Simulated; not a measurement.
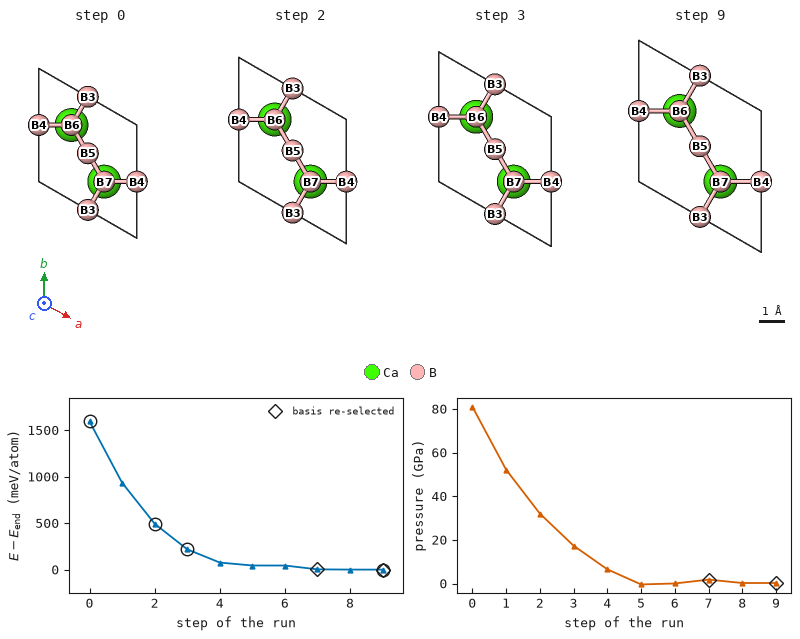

Frames of a relaxation of crystalline Ca2B5 (a generated structure, set up in P6/mmm) (coarse preliminary run), marked on the history of the run. The picture is a ball-and-stick view of the cell of the calculation, seen along the c axis.

Level of theory: DFT PBE, scalar-relativistic, plane waves, PAW. Settings: plane-wave cutoff 420 eV; k-point mesh 6 × 6 × 4; occupations gaussian; smearing width 0.1 eV; no spin polarisation; cell and atoms relaxed; force threshold 0.04 eV/Å; at most 70 steps.

Describe the path.

Over 7 accepted moves (9 points after the start) the energy falls by 1594 meV per atom. All forces vanish by symmetry, so only the cell relaxes. The pressure goes from 81.03 to 0.24 GPa. At 2 points the geometry stayed and the basis and grid were re-selected for the new cell (energy shift of 40.9 meV per atom at most each time). No atom moves by more than 0.005 Å relative to the cell. The volume changes by +69.5 %, with a = b 4.531 → 5.655 Å (+24.8 %), c 4.563 → 4.964 Å (+8.8 %). Some distances before and after: Ca–Ca 2.616 → 3.265 Å, B–B 2.266 → 2.828 Å, B–Ca 2.630 → 2.971 Å, B–B 1.308 → 1.633 Å. Bond angles that change, for instance: Ca–B–Ca 59.7° → 66.7°, Ca–B–Ca 120.3° → 113.3°, Ca–B–B 119.8° → 123.3°. The space group stays P6/mmm (No. 191). Energy changes below include the shifts from bases selected anew. From step 0 to 2: volume +25.1 %, energy −1101 meV per atom. From step 2 to 3: volume +11.0 %, energy −275 meV per atom. From step 3 to 9: volume +22.1 %, energy −218 meV per atom.

The PBE cell relaxation behind this (7 atoms in its input) took 26 s on one thread of Intel Xeon 6975P-C (Granite Rapids), with a peak memory of 0.44 GiB. Launch command: `dft run input.yaml --threads 1 --pin off --max-ram 2048MiB --backend cpu --events-out ev --progress --plain --runs-dir out`. The host was shared, and the program was a development build.
